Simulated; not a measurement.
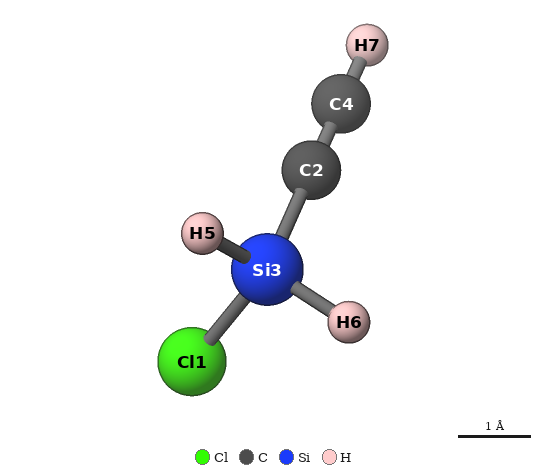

Numbered structure. Computed geometry: PBE0-D4/def2-TZVP optimisation. No frequency run is at hand to confirm it as a minimum.

What are the angles Si3–C2–C4, Cl1–Si3–C2, Cl1–Si3–H5, C2–Si3–H5, H5–Si3–H6, C2–C4–H7?

| angle | degrees |
| --- | --- |
| Si3–C2–C4 | 179.3 |
| Cl1–Si3–C2 | 109.6 |
| Cl1–Si3–H5 | 108.3 |
| C2–Si3–H5 | 109.7 |
| H5–Si3–H6 | 111.2 |
| C2–C4–H7 | 179.9 |

Timing: a run of the PBE0-D4/def2-TZVP calculation behind this (7 atoms in its input) took 20 s of wall time on 2 threads of Arm Neoverse V2. The host was shared, and the program was a development build.
